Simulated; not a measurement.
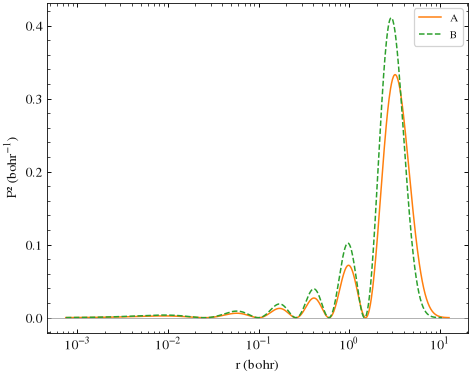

Two charge states of holmium were computed: Ho in [Xe] 4f10 5d1 6s2 (open shells shared over both j by 2j + 1); Ho⁺ in [Xe] 4f9 5d1 6s2 (open shells shared over both j by 2j + 1). All numbers are computed, not measured: Dirac Kohn-Sham, BLYP, spin-unpolarised, spherical densities, finite nucleus (the in-house radial solver).

The plot shows P² of the 6s orbital in both runs (large components where relativistic).

**Assign A and B.**

A is Ho in [Xe] 4f10 5d1 6s2 (open shells shared over both j by 2j + 1) (⟨r⟩ = 3.83 bohr, eigenvalue −4.20 eV); B is Ho⁺ in [Xe] 4f9 5d1 6s2 (open shells shared over both j by 2j + 1) (⟨r⟩ = 3.30 bohr, eigenvalue −11.0 eV). Fewer electrons screen less, so the orbital shrinks.

Time and hardware: of two timed runs behind this, the shorter took 0.19 s of wall time and the longer 0.2 s, on one thread (processor not recorded).
